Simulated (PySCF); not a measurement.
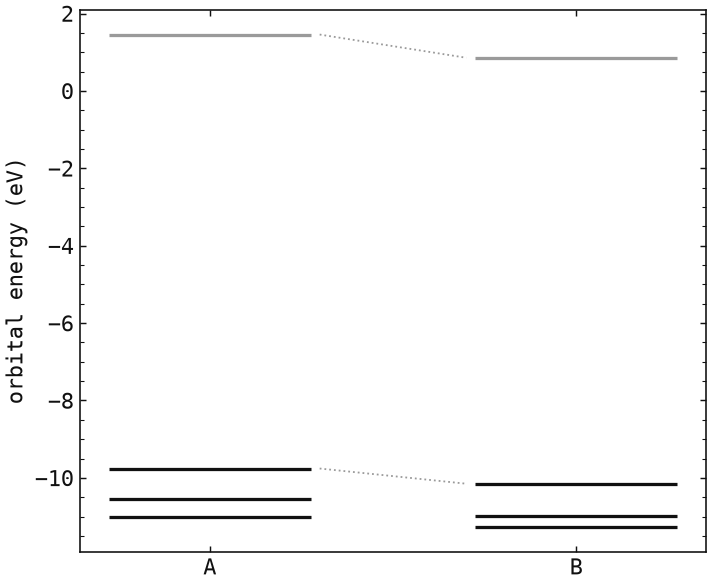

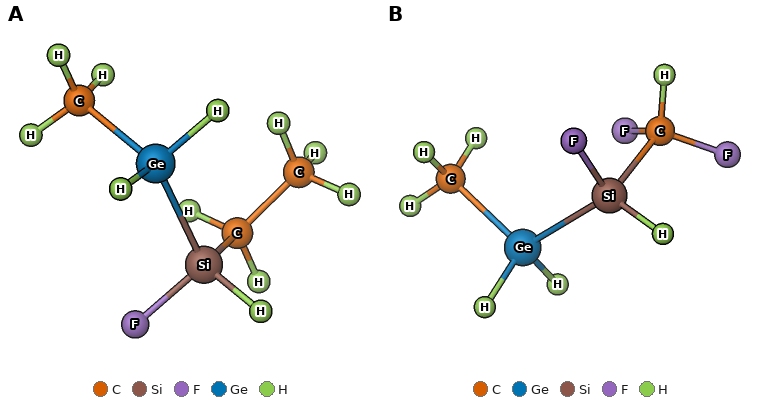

Related molecules: A is C₃H₁₁FGeSi, SMILES CC[Si@H](F)[GeH2][CH3], singlet; B is C₂H₇F₃GeSi, SMILES [CH3][GeH2][Si@H](F)C(F)F, singlet. Frontier orbital energies, ωB97X-D/def2-SVPD in PySCF, at a GFN2-xTB geometry (no frequency check); drawn are at most three filled levels and, in grey, the LUMO with any level within 0.03 eV of it; dotted lines join the HOMOs and the LUMOs.

Q: What does the change do to the frontier levels?

A: From A to B the HOMO falls by 0.39 eV and the LUMO falls by 0.60 eV, so the separation goes from 11.21 to 11.01 eV.

Caveats, for all or some of the runs: empty levels above zero depend strongly on the basis; one conformer of a flexible molecule; the tight-binding geometry is rougher than a DFT one and adds to the error.

Cost: of two timed runs behind this (TDDFT wB97X-D/def2-SVPD; inputs of 14 to 17 atoms), the shorter took 1.9 min of wall time and the longer 2.1 min, on one thread of Arm Neoverse N1. The hosts were shared, so the times are rough.
